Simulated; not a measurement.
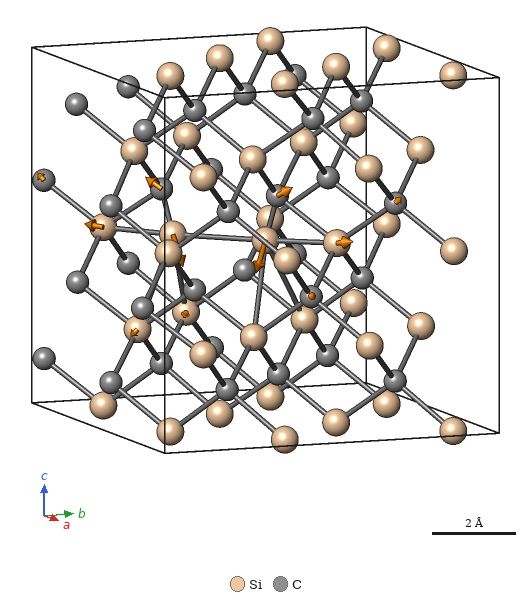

This is a relaxation of a defect cell of composition Si₃₃C₃₂ (cell charge +2). The starting structure is drawn; orange arrows show the displacements, magnified 2 times.

Style: ball-and-stick. Shown: the cell of the calculation (origin shifted), slightly off an axis.

The calculation used DFT, PBEsol, PAW, plane waves. (plane-wave cutoff 420 eV; k-point mesh 1 × 1 × 1; mesh shifted by (0.25, 0.25, 0.25); collinear spin; atoms relaxed in a fixed cell; force threshold 0.03 eV/Å; at most 80 steps)

Q: Atoms of which element are displaced furthest, and by how much?

A: Silicon: up to 0.43 Å, against 0.26 Å for carbon.

Q: What happened in the run?

A: After 9 geometry steps the energy has fallen by 34.283 eV per cell of the calculation. Largest force component: 77 eV/Å at the start, 0.011 eV/Å at the end. A Si atom moves most: 0.43 Å roughly along [−1 −1 −3]. Largest moves by element: Si 0.43 Å, C 0.26 Å. The cell doesn't change. Near-neighbour distances that change, for instance: C–Si 1.137 → 1.756 Å, C–Si 1.153 → 1.763 Å, Si–Si 1.849 → 2.281 Å, Si–Si 2.705 → 3.117 Å. Among the angles between lasting bonds that change: Si–Si–C 73.0° → 56.2°, Si–Si–C 71.7° → 55.7°, Si–Si–C 90.2° → 75.6°. The program noted that the starting moments weren't kept. The run may lie on a higher electronic state than the lowest, so the end point isn't shown to be the ground-state structure.

Limits of the set-up: the cell is charged, on a uniform background, and energies carry no finite-size correction.

Time and hardware: the PBEsol relaxation behind this (65 atoms in its input) needed 2 min of wall time on 7 threads of Arm Neoverse V2. Command: `dft run in.yaml --threads 7 --pin off --max-ram 13300MiB --runs-dir r --events-out ev --progress --plain`. The host was shared, so the time is rough. The program was a development build.
